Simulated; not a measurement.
Run report: CH₄B, geometry relaxation

System: CH₄B, multiplicity 2.
Method: B3LYP/def2-SVP, UKS.

Figures and captions count atoms from 1; the log counts them from 0 in places.

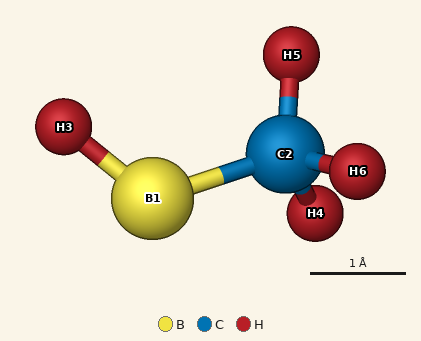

**Figure 1.** The input geometry (ball-and-stick view, seen at a tilt; atoms are numbered from 1 in the order of the input). Bond lengths as drawn: B–C 1.56 Å, B–H 1.20 Å and C–H 1.09 to 1.10 Å.

The input
```yaml
crystal:
  periodic: [false, false, false]
  atoms:
    - symbol: B
      position_ang: [0.556800, 0.239600, 0.148600]
    - symbol: C
      position_ang: [1.587000, -0.368900, -0.853000]
    - symbol: H
      position_ang: [0.894500, 1.017600, 1.001800]
    - symbol: H
      position_ang: [1.279900, -0.144300, -1.882900]
    - symbol: H
      position_ang: [2.618100, -0.040700, -0.722200]
    - symbol: H
      position_ang: [1.561700, -1.464800, -0.790200]
basis:
  gaussian:
    orbitals: def2-SVP
magnetization:
  spin_polarized: true
  initial_magnetization: 1
hamiltonian:
  xc: {name: B3LYP}
relax: {}
```

Hardware: 1 thread of Arm Neoverse V1, 24 GiB of memory available, shared host.

Run as:
```bash
dft run molecule.yaml --threads 1 --pin off --max-ram 3480MiB --events-out events.jsonl --progress --plain --runs-dir runs
```

The program's output
```
The last accepted step is kept in runs//last_step.txt (removed where the run ends without a failure and the disk answers)
Functional definition: B3LYP
  name "B3LYP"
  parameter a0 = 0.2
  parameter ax = 0.72
  parameter ac = 0.81
  exchange = (1 - a0 - ax)*slater_x + ax*b88_x + a0*exact_x
  correlation = (1 - ac)*vwn_rpa_c + ac*lyp_c
546 factors; integrals over basis functions are off by at most 3.7e-4 eV
mean field evaluation 1: about -1770.3040 eV, gradient 3.0e1 eV
mean field evaluation 2: about -1768.7435 eV, gradient 3.3e1 eV
mean field evaluation 4: about -1774.7775 eV, gradient 4.5e-1 eV
mean field evaluation 8: about -1774.7777 eV, gradient 4.4e-3 eV
mean field -1774.77766247 eV, -65.2218761084 hartree, gradient 7.9e-5 eV, S^2 0.751151; 0 other end points of the search recorded, 0 dependent functions left out
the calculation of the forces begins
reference -1774.77785590 eV, -65.2218832165 hartree; 8, 7 occupied and 40, 41 virtual orbitals, 546 factors
relax step   1: F+E_penalty+E_count = -1774.77766247 eV  Δ(F+E_penalty+E_count) = +0.000e0 eV  max|allowed force component| = 7.198e-1 eV/Å  Δτ_max = 0.0000 Å  (24 SCF iters, accepted)
these checks for a lower state are left out or cut short: starts, cluster_reference, orbital_swaps, neighbouring_geometries, increment
546 factors; integrals over basis functions are off by at most 3.8e-4 eV
mean field evaluation 16: about -1774.8203 eV, gradient 2.7e-2 eV
mean field -1774.82030357 eV, -65.2234431398 hartree, gradient 7.3e-5 eV, S^2 0.751236; 0 other end points of the search recorded, 0 dependent functions left out
[... from here on the field's lines of each further geometry are left out, up to the last ...]
relax step   2: F+E_penalty+E_count = -1774.82030357 eV  Δ(F+E_penalty+E_count) = -4.264e-2 eV  max|allowed force component| = 2.034e-1 eV/Å  Δτ_max = 0.0892 Å  (26 SCF iters, accepted)
relax step   3: F+E_penalty+E_count = -1774.82373916 eV  Δ(F+E_penalty+E_count) = -3.436e-3 eV  max|allowed force component| = 8.287e-2 eV/Å  Δτ_max = 0.0166 Å  (26 SCF iters, accepted)
relax step   4: F+E_penalty+E_count = -1774.82445613 eV  Δ(F+E_penalty+E_count) = -7.170e-4 eV  max|allowed force component| = 1.532e-2 eV/Å  Δτ_max = 0.0122 Å  (24 SCF iters, accepted)
relax step   5: F+E_penalty+E_count = -1774.82446180 eV  Δ(F+E_penalty+E_count) = -5.667e-6 eV  max|allowed force component| = 4.655e-3 eV/Å  Δτ_max = 0.0010 Å  (21 SCF iters, accepted)
relax step   6: F+E_penalty+E_count = -1774.82473255 eV  Δ(F+E_penalty+E_count) = -2.707e-4 eV  max|allowed force component| = 1.724e-2 eV/Å  Δτ_max = 0.0239 Å  (28 SCF iters, accepted)
relax step   7: F+E_penalty+E_count = -1774.82489602 eV  Δ(F+E_penalty+E_count) = -1.635e-4 eV  max|allowed force component| = 1.521e-2 eV/Å  Δτ_max = 0.0054 Å  (25 SCF iters, accepted)
relax step   8: F+E_penalty+E_count = -1774.82709040 eV  Δ(F+E_penalty+E_count) = -2.194e-3 eV  max|allowed force component| = 4.759e-1 eV/Å  Δτ_max = 0.1953 Å  (32 SCF iters, accepted)
relax step   9: F+E_penalty+E_count = -1774.80221721 eV  Δ(F+E_penalty+E_count) = +2.487e-2 eV  max|allowed force component| = 6.307e-1 eV/Å  Δτ_max = 0.1364 Å  (28 SCF iters, rejected (line search))
relax step  10: F+E_penalty+E_count = -1774.83798648 eV  Δ(F+E_penalty+E_count) = -1.090e-2 eV  max|allowed force component| = 2.170e-1 eV/Å  Δτ_max = 0.0438 Å  (28 SCF iters, accepted)
relax step  11: F+E_penalty+E_count = -1774.84147008 eV  Δ(F+E_penalty+E_count) = -3.484e-3 eV  max|allowed force component| = 1.791e-1 eV/Å  Δτ_max = 0.0999 Å  (29 SCF iters, accepted)
relax step  12: F+E_penalty+E_count = -1774.84441560 eV  Δ(F+E_penalty+E_count) = -2.946e-3 eV  max|allowed force component| = 6.566e-2 eV/Å  Δτ_max = 0.0225 Å  (27 SCF iters, accepted)
relax step  13: F+E_penalty+E_count = -1774.84466813 eV  Δ(F+E_penalty+E_count) = -2.525e-4 eV  max|allowed force component| = 2.448e-2 eV/Å  Δτ_max = 0.0133 Å  (25 SCF iters, accepted)
relax step  14: F+E_penalty+E_count = -1774.84454898 eV  Δ(F+E_penalty+E_count) = +1.191e-4 eV  max|allowed force component| = 4.088e-2 eV/Å  Δτ_max = 0.0059 Å  (25 SCF iters, rejected (line search))
the calculation of the forces begins
reference -1774.84489747 eV, -65.2243469489 hartree; 8, 7 occupied and 40, 41 virtual orbitals, 546 factors
relax step  15: F+E_penalty+E_count = -1774.84470565 eV  Δ(F+E_penalty+E_count) = -3.752e-5 eV  max|allowed force component| = 4.372e-3 eV/Å  Δτ_max = 0.0028 Å  (23 SCF iters, accepted)
```

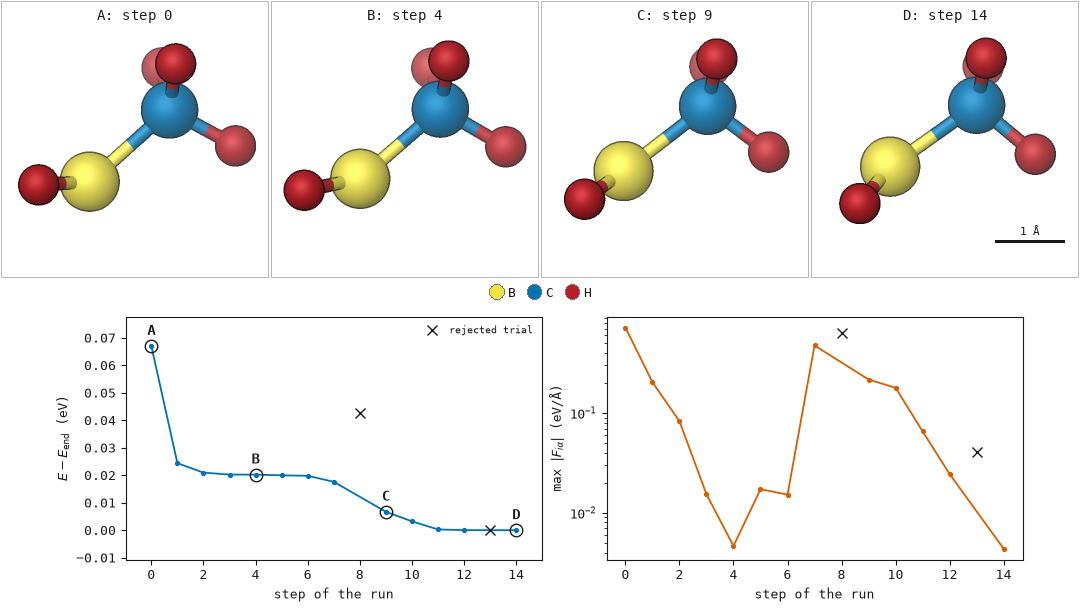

**Figure 2.** Frames of the relaxation (ball-and-stick view, seen at a tilt) above the curves, on which the letters mark them (the first geometry is step 0 here and step 1 in the log).

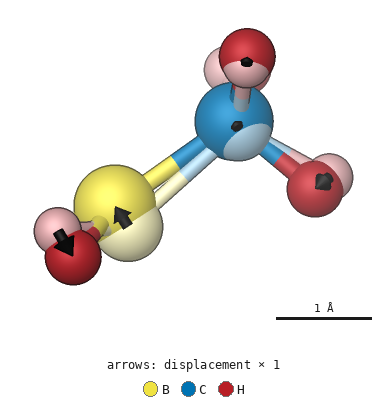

**Figure 3.** Start (faint) and end (solid) with the displacements as black arrows, at true length (ball-and-stick view, seen at a tilt). The two geometries are laid on each other by the best rigid fit. The energy falls by 0.067 eV in 14 geometry steps. The largest force component goes from 0.72 to 0.0044 eV/Å. The line search rejected the trial steps at points 8, 13 (counted from 0) and went back. The atom that moves furthest after the best rigid fit is H3 (0.32 Å). Largest moves by element: H 0.32 Å, B 0.26 Å, C 0.09 Å. Among the contacts that change: C2–H5 1.090 → 1.106 Å, B1–C2 1.560 → 1.544 Å, C2–H6 1.098 → 1.112 Å, B1–H3 1.203 → 1.208 Å. Among the angles that change: C2–B1–H3 121.5° → 128.3°, B1–C2–H4 109.7° → 116.0°, B1–C2–H6 109.7° → 104.5°. (Atoms are counted from 1 in the order of the input.)

```
546 factors; integrals over basis functions are off by at most 3.9e-4 eV
mean field -1774.84470565 eV, -65.2243398995 hartree, gradient 1.8e-5 eV, S^2 0.751238; 3 other end points of the search recorded, 0 dependent functions left out
the calculation of the forces begins
reference -1774.84489747 eV, -65.2243469489 hartree; 8, 7 occupied and 40, 41 virtual orbitals, 546 factors
Total energy: -1774.84489747 eV, -65.2243469489 hartree
Atom 0 at     0.636692     0.462048     0.027200 Å, force     0.001027    -0.000632    -0.003692 eV/Å
Atom 1 at     1.578437    -0.309174    -0.923215 Å, force    -0.000323     0.002353     0.004372 eV/Å
Atom 2 at     0.825304     0.770592     1.179583 Å, force    -0.000152    -0.001468     0.001289 eV/Å
Atom 3 at     1.308480    -0.290902    -1.990530 Å, force    -0.000543    -0.000575    -0.001290 eV/Å
Atom 4 at     2.641543    -0.027294    -0.803969 Å, force    -0.000068    -0.001139    -0.001461 eV/Å
Atom 5 at     1.507544    -1.366770    -0.586969 Å, force     0.000059     0.001461     0.000783 eV/Å
Dipole moment:     0.208871    -0.137216    -0.057555 e Å
```

Trajectory as extended XYZ (Å, eV, eV/Å), 15 frames, from step=1 to step=15
```
6
Properties=species:S:1:pos:R:3:forces:R:3 step=1 energy=-1774.77766
B     0.5568    0.2396    0.1486    0.7198  -0.0225  -0.2142
C     1.5870   -0.3689   -0.8530   -0.6884  -0.0688   0.0979
H     0.8945    1.0176    1.0018   -0.3356   0.1591   0.2794
H     1.2799   -0.1443   -1.8829   -0.0923   0.0419  -0.2882
H     2.6181   -0.0407   -0.7222    0.4144   0.1937   0.1268
H     1.5617   -1.4648   -0.7902   -0.0179  -0.3035  -0.0017
6
Properties=species:S:1:pos:R:3:forces:R:3 step=2 energy=-1774.82030
B     0.6079    0.2571    0.1564    0.1500   0.0044  -0.0338
C     1.5947   -0.3785   -0.8666   -0.2034   0.1050   0.1805
H     0.8282    1.0465    1.0540   -0.0579  -0.1105  -0.1185
H     1.2723   -0.1515   -1.8984   -0.0397   0.0356  -0.0336
H     2.6390   -0.0547   -0.7446    0.1729   0.0125  -0.0296
H     1.5559   -1.4804   -0.7987   -0.0218  -0.0469   0.0350
6
Properties=species:S:1:pos:R:3:forces:R:3 step=3 energy=-1774.82374
B     0.6145    0.2569    0.1544    0.0570   0.0046  -0.0092
C     1.5985   -0.3759   -0.8644   -0.0377   0.0605   0.0829
H     0.8164    1.0432    1.0530   -0.0231  -0.0503  -0.0548
H     1.2663   -0.1469   -1.8945   -0.0084   0.0043   0.0010
H     2.6515   -0.0600   -0.7542    0.0193  -0.0173  -0.0259
H     1.5506   -1.4788   -0.7923   -0.0071  -0.0017   0.0061
6
Properties=species:S:1:pos:R:3:forces:R:3 step=4 energy=-1774.82446
B     0.6189    0.2571    0.1534   -0.0026  -0.0001   0.0005
C     1.6017   -0.3732   -0.8619    0.0153   0.0076   0.0049
H     0.8078    1.0407    1.0524   -0.0005  -0.0001   0.0001
H     1.2633   -0.1448   -1.8905   -0.0010  -0.0031   0.0001
H     2.6588   -0.0652   -0.7624   -0.0095  -0.0046  -0.0030
H     1.5475   -1.4761   -0.7888   -0.0017   0.0003  -0.0026
6
Properties=species:S:1:pos:R:3:forces:R:3 step=5 energy=-1774.82446
B     0.6190    0.2572    0.1534    0.0026   0.0008   0.0003
C     1.6024   -0.3728   -0.8617   -0.0047  -0.0022  -0.0016
H     0.8070    1.0407    1.0527   -0.0006  -0.0010  -0.0010
H     1.2631   -0.1454   -1.8902    0.0018   0.0012   0.0012
H     2.6595   -0.0656   -0.7631   -0.0007  -0.0004  -0.0003
H     1.5471   -1.4757   -0.7891    0.0016   0.0015   0.0013
6
Properties=species:S:1:pos:R:3:forces:R:3 step=6 energy=-1774.82473
B     0.6159    0.2715    0.1416    0.0091   0.0116   0.0131
C     1.6010   -0.3664   -0.8669   -0.0101  -0.0021  -0.0122
H     0.8109    1.0225    1.0677   -0.0035  -0.0172  -0.0100
H     1.2674   -0.1581   -1.9009    0.0093  -0.0048   0.0016
H     2.6588   -0.0624   -0.7657   -0.0019   0.0021  -0.0015
H     1.5440   -1.4685   -0.7737   -0.0029   0.0105   0.0090
6
Properties=species:S:1:pos:R:3:forces:R:3 step=7 energy=-1774.82490
B     0.6160    0.2744    0.1396    0.0003   0.0036  -0.0030
C     1.6006   -0.3650   -0.8682   -0.0073   0.0140  -0.0152
H     0.8114    1.0180    1.0706    0.0016  -0.0075   0.0053
H     1.2691   -0.1610   -1.9035    0.0043  -0.0068   0.0020
H     2.6584   -0.0615   -0.7669    0.0018  -0.0004   0.0014
H     1.5425   -1.4663   -0.7696   -0.0006  -0.0029   0.0095
6
Properties=species:S:1:pos:R:3:forces:R:3 step=8 energy=-1774.82709
B     0.6118    0.3833    0.0625    0.1203   0.2496   0.3629
C     1.5879   -0.3150   -0.9120   -0.1601  -0.0925  -0.3821
H     0.8314    0.8566    1.1789   -0.0897  -0.2441  -0.4759
H     1.3237   -0.2657   -1.9942   -0.0437  -0.0173   0.4232
H     2.6478   -0.0285   -0.8050    0.0737  -0.0394   0.1091
H     1.4954   -1.3921   -0.6281    0.0996   0.1437  -0.0372
6
Properties=species:S:1:pos:R:3:forces:R:3 step=9 energy=-1774.80222 accepted=F
B     0.5825    0.4665    0.0015    0.5911  -0.1874   0.2620
C     1.5725   -0.3084   -0.8994   -0.2773  -0.0659  -0.6307
H     0.8924    0.7428    1.1349   -0.3392   0.2008   0.1827
H     1.3114   -0.2811   -1.9740    0.1255  -0.1014   0.0661
H     2.6305   -0.0055   -0.7766   -0.0970   0.0116   0.0919
H     1.5086   -1.3758   -0.5844   -0.0030   0.1423   0.0280
6
Properties=species:S:1:pos:R:3:forces:R:3 step=10 energy=-1774.83799
B     0.6204    0.3897    0.0652   -0.0581  -0.0760  -0.1958
C     1.5865   -0.3258   -0.9045    0.0424   0.0978  -0.0261
H     0.8267    0.8620    1.1464    0.0440   0.0606   0.2170
H     1.2984   -0.2460   -1.9644   -0.0091  -0.0303  -0.0418
H     2.6483   -0.0378   -0.7901   -0.0066  -0.0161   0.0056
H     1.5178   -1.4036   -0.6505   -0.0125  -0.0360   0.0411
6
Properties=species:S:1:pos:R:3:forces:R:3 step=11 energy=-1774.84147
B     0.6458    0.4778    0.0255   -0.0424   0.0322   0.1722
C     1.5759   -0.3176   -0.9137    0.0932  -0.0413  -0.1791
H     0.8099    0.7807    1.1886    0.0095  -0.0457  -0.1201
H     1.3043   -0.2875   -1.9810   -0.0147   0.0138  -0.0082
H     2.6406   -0.0313   -0.8115   -0.0146   0.0052   0.0518
H     1.5216   -1.3836   -0.6059   -0.0309   0.0358   0.0833
6
Properties=species:S:1:pos:R:3:forces:R:3 step=12 energy=-1774.84442
B     0.6398    0.4724    0.0239    0.0044   0.0037   0.0627
C     1.5760   -0.3119   -0.9212    0.0230  -0.0126  -0.0657
H     0.8229    0.7679    1.1831   -0.0079  -0.0141  -0.0489
H     1.3076   -0.2920   -1.9901    0.0065   0.0016   0.0288
H     2.6392   -0.0267   -0.8042   -0.0130  -0.0003   0.0050
H     1.5126   -1.3712   -0.5895   -0.0130   0.0216   0.0181
6
Properties=species:S:1:pos:R:3:forces:R:3 step=13 energy=-1774.84467
B     0.6359    0.4604    0.0281    0.0036  -0.0090  -0.0245
C     1.5783   -0.3102   -0.9229   -0.0051   0.0211   0.0074
H     0.8265    0.7728    1.1783    0.0007   0.0015   0.0179
H     1.3084   -0.2896   -1.9904    0.0014  -0.0043   0.0025
H     2.6409   -0.0268   -0.8024   -0.0008  -0.0052  -0.0052
H     1.5079   -1.3681   -0.5886    0.0001  -0.0041   0.0018
6
Properties=species:S:1:pos:R:3:forces:R:3 step=14 energy=-1774.84455 accepted=F
B     0.6339    0.4607    0.0282    0.0247  -0.0059  -0.0054
C     1.5784   -0.3061   -0.9234    0.0288  -0.0409   0.0235
H     0.8249    0.7709    1.1798   -0.0053   0.0015  -0.0005
H     1.3085   -0.2916   -1.9902   -0.0069   0.0093  -0.0186
H     2.6439   -0.0309   -0.8055   -0.0241   0.0221   0.0006
H     1.5084   -1.3644   -0.5868   -0.0171   0.0140   0.0004
6
Properties=species:S:1:pos:R:3:forces:R:3 step=15 energy=-1774.84471
B     0.6367    0.4620    0.0272    0.0010  -0.0006  -0.0037
C     1.5784   -0.3092   -0.9232   -0.0003   0.0024   0.0044
H     0.8253    0.7706    1.1796   -0.0002  -0.0015   0.0013
H     1.3085   -0.2909   -1.9905   -0.0005  -0.0006  -0.0013
H     2.6415   -0.0273   -0.8040   -0.0001  -0.0011  -0.0015
H     1.5075   -1.3668   -0.5870    0.0001   0.0015   0.0008
```

Results in brief

| quantity | value |
| --- | --- |
| outcome | converged |
| total energy | −65.224347 hartree |
| basis functions | 48 |
| largest force | 0.005 eV/Å |
| ⟨S²⟩ | 0.751 |
| SCF solution under orbital rotations | stable |
| dipole moment | 1.23 D |
| wall time | 23 s |
| peak memory | 0.11 GiB |
